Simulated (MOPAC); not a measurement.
**Frequency calculation, with input and output: InNH2Cl2 (part 1 of 2)**

InNH2Cl2, SMILES [NH2][In]([Cl])[Cl], computed with AM1, closed shell (MOPAC 23.2.5).

The geometry was optimised with AM1.

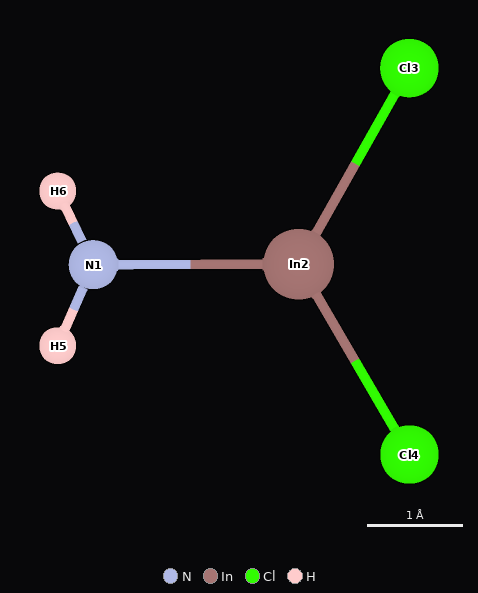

The input geometry (ball-and-stick view, seen at an oblique angle; atoms are numbered from 1 in the order of the input). Sticks mark near contacts. Bond lengths as drawn: Cl–In 2.37 Å, H–N 0.99 Å and In–N 2.16 Å.

Input file (cl2h2inn.mop)
```
AM1 THERMO FORCE AUX(PRECISION=9) THREADS=1
Cl2H2InN
[NH2][In]([Cl])[Cl]
N     -0.144465 +1     1.326883 +1    -0.336666 +1
In     0.165120 +1    -0.761211 +1     0.137923 +1
Cl    -0.559963 +1    -2.429471 +1    -1.386493 +1
Cl     1.705373 +1    -1.360830 +1     1.841178 +1
H     -0.077844 +1     1.913794 +1     0.456735 +1
H     -0.984189 +1     1.485533 +1    -0.834659 +1
```

Run as:
```bash
mopac cl2h2inn.mop
```

What the program printed
```
MOPAC v23.2.5
AM1 CALCULATION RESULTS

 *  AM1        - The AM1 Hamiltonian to be used
 *  FORCE      - FORCE CALCULATION SPECIFIED
 *  THREADS=1  - MULTI-THREADING NOT USED
 *  AUX        - OUTPUT AUXILIARY INFORMATION
 *  THERMO     - THERMODYNAMIC QUANTITIES TO BE CALCULATED
AM1 THERMO FORCE AUX(PRECISION=9) THREADS=1
 Cl2H2InN
 [NH2][In]([Cl])[Cl]
   ATOM   CHEMICAL          X               Y               Z
  NUMBER   SYMBOL      (ANGSTROMS)     (ANGSTROMS)     (ANGSTROMS)

     1       N         -0.14446500  *   1.32688300  *  -0.33666600  *
     2      In          0.16512000  *  -0.76121100  *   0.13792300  *
     3      Cl         -0.55996300  *  -2.42947100  *  -1.38649300  *
     4      Cl          1.70537300  *  -1.36083000  *   1.84117800  *
     5       H         -0.07784400  *   1.91379400  *   0.45673500  *
     6       H         -0.98418900  *   1.48553300  *  -0.83465900  *

          CARTESIAN COORDINATES

    NO.       ATOM           X           Y           Z

     1         N         -0.1445      1.3269     -0.3367
     2        In          0.1651     -0.7612      0.1379
     3        Cl         -0.5600     -2.4295     -1.3865
     4        Cl          1.7054     -1.3608      1.8412
     5         H         -0.0778      1.9138      0.4567
     6         H         -0.9842      1.4855     -0.8347

           Empirical Formula: H2 N In Cl2  =     6 atoms

      MOLECULAR POINT GROUP   :   Cs

      RHF CALCULATION, NO. OF DOUBLY OCCUPIED LEVELS = 12

          HEAT OF FORMATION =     -30.070630 KCALS/MOLE

          CARTESIAN COORDINATE DERIVATIVES

   NUMBER  ATOM         X            Y            Z

     1       N     -0.001724     0.030009     0.001541
     2      In      0.001800     0.019505    -0.001431
     3      Cl     -0.005950    -0.011891     0.000318
     4      Cl      0.005805    -0.003811     0.001274
     5       H     -0.016080    -0.019028    -0.008645
     6       H      0.016148    -0.014784     0.006942

 DIPOLE           X         Y         Z       TOTAL
 POINT-CHG.    -2.206    -0.160    -1.110     2.475
 HYBRID        -0.043    -0.084    -0.585     0.593
 SUM           -2.248    -0.243    -1.695     2.826

          GRADIENT NORM =   0.05236

          MOLECULAR WEIGHT =  201.75

          ROTATIONAL CONSTANTS IN CM(-1)

          A =    0.09960450   B =    0.05642119   C =    0.03625883

           PRINCIPAL MOMENTS OF INERTIA IN UNITS OF 10**(-40)*GRAM-CM**2

          A =      281.0390   B =      496.1390   C =      772.0258

          ORIENTATION OF MOLECULE IN FORCE CALCULATION

    NO.       ATOM         X         Y         Z

     1          N      -2.4000   -0.0141   -0.0978
     2         In      -0.2364   -0.0141   -0.0978
     3         Cl       0.9355    2.0497   -0.0978
     4         Cl       0.9363   -1.9945    0.4816
     5          H      -2.7828   -0.8805   -0.3825
     6          H      -2.7825    0.7377   -0.6143

    FIRST DERIVATIVES WILL BE USED IN THE CALCULATION OF SECOND DERIVATIVES

          ESTIMATED TIME TO COMPLETE CALCULATION =        0.28 SECONDS

    FOR POINT-GROUP Cs   THERE ARE   2 UNIQUE SYMMETRY FUNCTIONS.

 STEP:   1 TIME =     0.00 SECS, INTEGRAL =      0.00 TIME LEFT: 172799.99
 STEP:   2 TIME =     0.01 SECS, INTEGRAL =      0.01 TIME LEFT: 172799.98
 STEP:   3 TIME =     0.00 SECS, INTEGRAL =      0.01 TIME LEFT: 172799.98
 STEP:   4 TIME =     0.01 SECS, INTEGRAL =      0.02 TIME LEFT: 172799.98
 STEP:   5 TIME =     0.00 SECS, INTEGRAL =      0.02 TIME LEFT: 172799.98
 STEP:   6 TIME =     0.01 SECS, INTEGRAL =      0.02 TIME LEFT: 172799.97
 STEP:   7 TIME =     0.00 SECS, INTEGRAL =      0.02 TIME LEFT: 172799.97
 STEP:   8 TIME =     0.01 SECS, INTEGRAL =      0.03 TIME LEFT: 172799.96
 STEP:   9 TIME =     0.00 SECS, INTEGRAL =      0.03 TIME LEFT: 172799.96
 STEP:  10                       INTEGRAL =      0.03 TIME LEFT: 172799.96
 STEP:  11                       INTEGRAL =      0.03 TIME LEFT: 172799.96
 STEP:  12                       INTEGRAL =      0.03 TIME LEFT: 172799.96
 STEP:  13 TIME =     0.01 SECS, INTEGRAL =      0.04 TIME LEFT: 172799.95
 STEP:  14 TIME =     0.00 SECS, INTEGRAL =      0.04 TIME LEFT: 172799.95
 STEP:  15 TIME =     0.01 SECS, INTEGRAL =      0.05 TIME LEFT: 172799.95
 STEP:  16                       INTEGRAL =      0.05 TIME LEFT: 172799.95
 STEP:  17                       INTEGRAL =      0.05 TIME LEFT: 172799.95
 STEP:  18                       INTEGRAL =      0.05 TIME LEFT: 172799.95

(To convert to Hartree/Bohr^2, multiply by (10^(-21) x N x a0^2)/(4.184 x 627.51) =  0.0642)

           FORCE MATRIX IN MILLIDYNES/ANGSTROM

                  N  1      In  2      Cl  3      Cl  4       H  5       H  6
 ------------------------------------------------------------------------------
     N    1  11.169266
    In    2   1.415969   4.167265
    Cl    3   0.075896   1.844098   1.898548
    Cl    4   0.075862   1.843597   0.052515   1.898548
     H    5   6.453478   0.371831   0.037448   0.018004   6.890547
     H    6   6.452490   0.372257   0.018029   0.037343   0.811569   6.890547

          HEAT OF FORMATION =     -30.070630 KCALS/MOLE

          ZERO POINT ENERGY      16.624 KCAL/MOL

           NORMAL COORDINATE ANALYSIS (Total motion = 1 Angstrom)

   Root No.       1         2         3         4         5         6         7         8

                 1 A'      1 A"      2 A'      2 A"      3 A'      4 A'      3 A"      5 A'

                  70.2      86.7      94.3     237.1     311.1     355.9     360.6     705.4

   x  N    1   -0.1361   -0.0001   -0.0174   -0.0000    0.2349    0.2313   -0.0000    0.0518
   y  N    1   -0.0049    0.2350   -0.0281    0.0215   -0.0057   -0.0078    0.0045    0.0087
   z  N    1   -0.0342   -0.0337   -0.1960   -0.0031   -0.0399   -0.0552   -0.0007    0.0604
   x In    2   -0.0972    0.0000   -0.0067   -0.0000    0.0155   -0.0532   -0.0001   -0.0118
   y In    2   -0.0016   -0.0338    0.0116    0.0030    0.0019   -0.0004    0.1553   -0.0004
   z In    2   -0.0111    0.0048    0.0811   -0.0004    0.0136   -0.0028   -0.0223   -0.0024
   x Cl    3    0.1864   -0.0602    0.0127    0.0008   -0.0723    0.0416   -0.1476   -0.0008
   y Cl    3   -0.1613    0.0007   -0.0001   -0.0026   -0.1420    0.0591   -0.2584    0.0011
   z Cl    3    0.0514   -0.0008   -0.0868    0.0060   -0.0000   -0.0007   -0.0012    0.0002
   x Cl    4    0.1863    0.0602    0.0127   -0.0008   -0.0724    0.0416    0.1478   -0.0008
   y Cl    4    0.1694    0.0009   -0.0243   -0.0042    0.1362   -0.0569   -0.2476   -0.0010
   z Cl    4    0.0040    0.0005   -0.0834   -0.0051   -0.0399    0.0159    0.0737    0.0005
   x  H    5   -0.0718   -0.1299    0.0568    0.0160    0.0305   -0.0417    0.0653    0.3415
   y  H    5   -0.0134    0.2737   -0.0390   -0.1379    0.0176    0.0218    0.0087   -0.0233
   z  H    5   -0.1064    0.0255   -0.2629    0.4605    0.2082    0.2782   -0.1023   -0.2962
   x  H    6   -0.0718    0.1297    0.0568   -0.0158    0.0304   -0.0417   -0.0653    0.3415
   y  H    6   -0.0171    0.2557   -0.0363   -0.2617    0.0415    0.0572    0.0370   -0.0606
   z  H    6   -0.1059   -0.1013   -0.2633   -0.4033    0.2048    0.2731    0.0957   -0.2908

   Root No.       9        10        11        12

                 4 A"      6 A'      5 A"      7 A'

                 783.1    1619.2    3485.8    3518.9

   x  N    1   -0.0000   -0.0443    0.0000   -0.0252
   y  N    1    0.0511   -0.0046   -0.0550   -0.0033
   z  N    1   -0.0073   -0.0317    0.0079   -0.0230
   x In    2    0.0000    0.0001    0.0000   -0.0000
   y In    2   -0.0044   -0.0001   -0.0000   -0.0000
   z In    2    0.0006   -0.0005    0.0000   -0.0001
   x Cl    3   -0.0012   -0.0002    0.0000    0.0000
   y Cl    3    0.0004   -0.0000   -0.0000    0.0000
   z Cl    3   -0.0003    0.0002   -0.0000    0.0000
   x Cl    4    0.0012   -0.0002   -0.0000    0.0000
   y Cl    4    0.0005    0.0001   -0.0000   -0.0000
   z Cl    4    0.0002    0.0002    0.0000    0.0000
   x  H    5    0.4461    0.3115    0.1885    0.1762
   y  H    5   -0.1329   -0.2217    0.4114    0.4371
   z  H    5   -0.0703    0.2770    0.1349    0.1049
   x  H    6   -0.4460    0.3113   -0.1887    0.1765
   y  H    6   -0.1082    0.2908    0.3569   -0.3899
   z  H    6    0.1048    0.2035   -0.2450    0.2234

           MASS-WEIGHTED COORDINATE ANALYSIS (NORMAL COORDINATES)

   Root No.       1         2         3         4         5         6         7         8

                 1 A'      1 A"      2 A'      2 A"      3 A'      4 A'      3 A"      5 A'

                  70.2      86.7      94.3     237.1     311.1     355.9     360.6     705.4

   x  N    1   -0.2096   -0.0003   -0.0457   -0.0000    0.5315    0.6741   -0.0000    0.2691
   y  N    1   -0.0076    0.7524   -0.0739    0.1167   -0.0128   -0.0228    0.0056    0.0450
   z  N    1   -0.0526   -0.1078   -0.5156   -0.0167   -0.0903   -0.1607   -0.0008    0.3134
   x In    2   -0.4286    0.0001   -0.0506   -0.0000    0.1004   -0.4437   -0.0002   -0.1760
   y In    2   -0.0072   -0.3099    0.0875    0.0465    0.0126   -0.0035    0.5505   -0.0053
   z In    2   -0.0489    0.0444    0.6108   -0.0067    0.0880   -0.0234   -0.0789   -0.0363
   x Cl    3    0.4567   -0.3065    0.0531    0.0069   -0.2604    0.1928   -0.2908   -0.0064
   y Cl    3   -0.3952    0.0034   -0.0005   -0.0227   -0.5112    0.2740   -0.5091    0.0090
   z Cl    3    0.1260   -0.0039   -0.3634    0.0521   -0.0001   -0.0033   -0.0025    0.0019
   x Cl    4    0.4564    0.3065    0.0531   -0.0068   -0.2606    0.1930    0.2911   -0.0063
   y Cl    4    0.4150    0.0046   -0.1015   -0.0364    0.4905   -0.2638   -0.4877   -0.0081
   z Cl    4    0.0099    0.0028   -0.3490   -0.0436   -0.1437    0.0738    0.1453    0.0043
   x  H    5   -0.0297   -0.1116    0.0401    0.0232    0.0185   -0.0326    0.0217    0.4756
   y  H    5   -0.0055    0.2351   -0.0275   -0.2004    0.0107    0.0170    0.0029   -0.0324
   z  H    5   -0.0440    0.0219   -0.1855    0.6693    0.1264    0.2174   -0.0340   -0.4125
   x  H    6   -0.0297    0.1114    0.0401   -0.0230    0.0185   -0.0326   -0.0217    0.4756
   y  H    6   -0.0071    0.2196   -0.0256   -0.3803    0.0252    0.0447    0.0123   -0.0844
   z  H    6   -0.0438   -0.0870   -0.1858   -0.5861    0.1243    0.2135    0.0318   -0.4051

   Root No.       9        10        11        12

                 4 A"      6 A'      5 A"      7 A'

                 783.1    1619.2    3485.8    3518.9

   x  N    1   -0.0001   -0.2368    0.0001   -0.1354
   y  N    1    0.2740   -0.0243   -0.2931   -0.0178
   z  N    1   -0.0393   -0.1694    0.0420   -0.1237
   x In    2    0.0000    0.0008    0.0000   -0.0005
   y In    2   -0.0671   -0.0010   -0.0005   -0.0002
   z In    2    0.0096   -0.0072    0.0001   -0.0013
   x Cl    3   -0.0099   -0.0015    0.0001    0.0001
   y Cl    3    0.0032   -0.0000   -0.0000    0.0002
   z Cl    3   -0.0027    0.0018   -0.0000    0.0002
   x Cl    4    0.0099   -0.0015   -0.0001    0.0002
   y Cl    4    0.0038    0.0005   -0.0000   -0.0001
   z Cl    4    0.0017    0.0017    0.0000    0.0002
   x  H    5    0.6422    0.4462    0.2696    0.2536
   y  H    5   -0.1914   -0.3175    0.5884    0.6292
   z  H    5   -0.1011    0.3967    0.1929    0.1510
   x  H    6   -0.6421    0.4459   -0.2699    0.2541
   y  H    6   -0.1557    0.4165    0.5104   -0.5613
   z  H    6    0.1509    0.2915   -0.3504    0.3216

          DESCRIPTION OF VIBRATIONS

 VIBRATION          1    1A'         ATOM PAIR     ENERGY CONTRIBUTION    RADIAL
 FREQUENCY            70.20         N 1 -- In2         +34.7% (236.1%)    100.0%
 TRANSITION DIPOLE   1.0690         N 1 -- H 5         +21.6% (186.4%)     16.9%
 TRAVEL (Ang.)       0.2593         N 1 -- H 6         +21.6% (186.4%)     16.8%
 REDUCED MASS       14.2865         In2 -- Cl3         +11.0% (133.0%)      1.0%
 EFFECTIVE MASS    149.6699         In2 -- Cl4         +11.0% (133.0%)      1.0%
 FORCE CONSTANT      0.0415

 VIBRATION          2    1A"         ATOM PAIR     ENERGY CONTRIBUTION    RADIAL
 FREQUENCY            86.73         N 1 -- In2         +45.7% (933.2%)      0.0%
 TRANSITION DIPOLE   0.4066         N 1 -- H 6         +27.0% (717.2%)     71.0%
 TRAVEL (Ang.)       0.3482         N 1 -- H 5         +27.0% (717.2%)     71.0%
 REDUCED MASS        6.4125         In2 -- Cl4          +0.2% ( 60.5%)      7.6%
 EFFECTIVE MASS    696.6060
 FORCE CONSTANT      0.0284

 VIBRATION          3    2A'         ATOM PAIR     ENERGY CONTRIBUTION    RADIAL
 FREQUENCY            94.26         N 1 -- In2         +50.4% (349.1%)      0.0%
 TRANSITION DIPOLE   0.5738         N 1 -- H 5         +23.5% (238.2%)     24.0%
 TRAVEL (Ang.)       0.1930         N 1 -- H 6         +23.5% (238.2%)     24.0%
 REDUCED MASS       19.2036         In2 -- Cl4          +1.3% ( 57.1%)      0.1%
 EFFECTIVE MASS    136.0843
 FORCE CONSTANT      0.1005

 VIBRATION          4    2A"         ATOM PAIR     ENERGY CONTRIBUTION    RADIAL
 FREQUENCY           237.15         N 1 -- H 5         +48.9% (253.6%)      0.9%
 TRANSITION DIPOLE   0.2985         N 1 -- H 6         +48.9% (253.5%)      0.9%
 TRAVEL (Ang.)       0.7654         N 1 -- In2          +2.1% ( 52.5%)      0.0%
 REDUCED MASS        0.4854
 EFFECTIVE MASS      3.4565
 FORCE CONSTANT      0.0161

 VIBRATION          5    3A'         ATOM PAIR     ENERGY CONTRIBUTION    RADIAL
 FREQUENCY           311.08         N 1 -- In2         +34.3% (104.2%)     85.1%
 TRANSITION DIPOLE   0.9270         N 1 -- H 5         +21.9% ( 83.2%)      4.3%
 TRAVEL (Ang.)       0.1560         N 1 -- H 6         +21.8% ( 83.2%)      4.3%
 REDUCED MASS        8.9048         In2 -- Cl3         +11.0% ( 59.1%)     97.4%
 EFFECTIVE MASS     35.8502         In2 -- Cl4         +11.0% ( 59.1%)     97.4%
 FORCE CONSTANT      0.5077

 VIBRATION          6    4A'         ATOM PAIR     ENERGY CONTRIBUTION    RADIAL
 FREQUENCY           355.90         N 1 -- In2         +43.3% (125.0%)     98.5%
 TRANSITION DIPOLE   1.3903         N 1 -- H 5         +22.7% ( 90.4%)      2.6%
 TRAVEL (Ang.)       0.1483         N 1 -- H 6         +22.7% ( 90.4%)      2.6%
 REDUCED MASS        8.6121         In2 -- Cl3          +5.7% ( 45.3%)     64.0%
 EFFECTIVE MASS     41.4241
 FORCE CONSTANT      0.6427
```

Timing: the MOPAC run behind this (6 atoms in its input) needed 0.08 s of wall time on one thread of Arm Neoverse N1. The host was shared, so the time is rough.
